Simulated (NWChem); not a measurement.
Single-point calculation of CH2BrCl (charge +1)

System: CH2BrCl, charge +1, multiplicity 2.
Method: B3LYP/6-31G*, UKS (NWChem 7.3.0).

The geometry is that of the parent species in another charge or spin state. The geometry comes from this level: PBE0-D4/def2-TZVP.

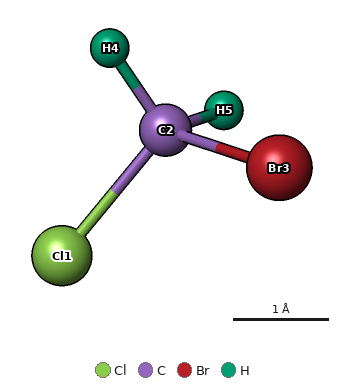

Fig. 1: The structure as given in the input (ball-and-stick view, seen at a tilt; atoms are numbered from 1 in the order of the input). Bond lengths as drawn: Br–C 1.93 Å, C–Cl 1.76 Å and C–H 1.08 Å.

### Key numbers

- outcome: converged
- total energy: −3072.977936 hartree
- basis functions: 68
- ⟨S²⟩: 0.752
- hardware: 1 thread of Intel Xeon (Granite Rapids), 12 GiB of memory available, shared host
- wall time: 28 s
- peak memory: 0.13 GiB

### Input
```python
from ase.io import read
from ase.calculators.nwchem import NWChem

molecule = read('ch2brcl.xyz')

calc = NWChem(
    label='ch2brcl',
    theory='dft',
    memory='2200 mb',
    basis='6-31G*',
    basispar='spherical bse',
    charge=1,
    dft={'xc': 'b3lyp', 'mult': '2', 'grid': 'xfine', 'convergence': 'energy 1e-08', 'iterations': '100', 'mulliken': None},
    task='energy',
)
molecule.calc = calc

print("Total energy (eV):", round(molecule.get_potential_energy(), 6))
```

### File ch2brcl.xyz
```
5

Cl    -1.615160     0.158590     0.518920
C      0.000480     0.049280    -0.158560
Br     1.312450    -0.602100     1.097990
H      0.318120     1.039590    -0.466820
H     -0.015900    -0.645360    -0.991530
```

### File ch2brcl.nwi
```
title "ch2brcl"

permanent_dir ch2brcl

scratch_dir ch2brcl

start ch2brcl

geometry units angstrom nocenter noautosym noautoz
  Cl -1.6151599999999999e+00 1.5859000000000001e-01 5.1892000000000005e-01
  C  4.8000000000000001e-04 4.9279999999999997e-02 -1.5856000000000001e-01
  Br 1.3124499999999999e+00 -6.0209999999999997e-01 1.0979900000000000e+00
  H  3.1812000000000001e-01 1.0395900000000000e+00 -4.6682000000000001e-01
  H  -1.5900000000000001e-02 -6.4536000000000004e-01 -9.9153000000000002e-01
end

charge 1

memory 2200 mb

basis spherical bse noprint
   * library 6-31G*
end

dft
  xc b3lyp
  mult 2
  grid xfine
  convergence energy 1e-08
  iterations 100
  mulliken
end

task dft energy
```

Launched with:
```bash
export ASE_NWCHEM_COMMAND="nwchem PREFIX.nwi > PREFIX.nwo"
python run.py
```

### Log
```
Total energy (eV): -83619.988853
```
